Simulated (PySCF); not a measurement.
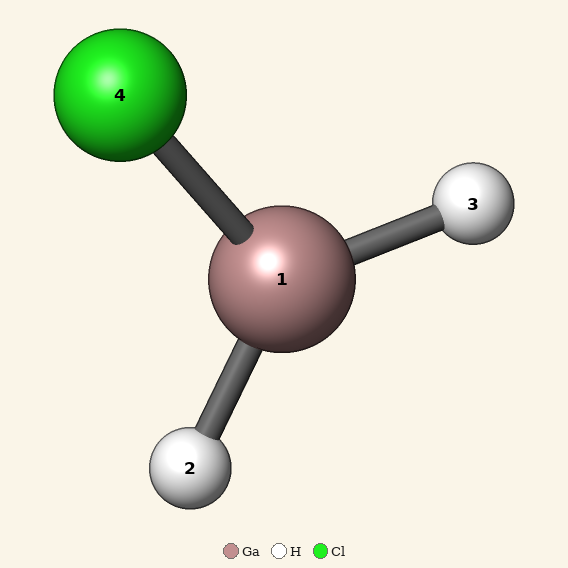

The atoms are numbered. The computed structure is the end point of a PBE0-D4/def2-TZVP optimisation. No frequency run is at hand to confirm it as a minimum.

Q: What is the geometry at Ga1?

A: Ga1 has 3 neighbours (H2 at 1.56, H3 at 1.56, Cl4 at 2.15 Å); the arrangement is trigonal planar.

A run of the PBE0-D4/def2-TZVP relaxation behind this (4 atoms in its input) took 7 s of wall time on 4 threads of AMD EPYC 9B14. The host was shared, so the time is rough.
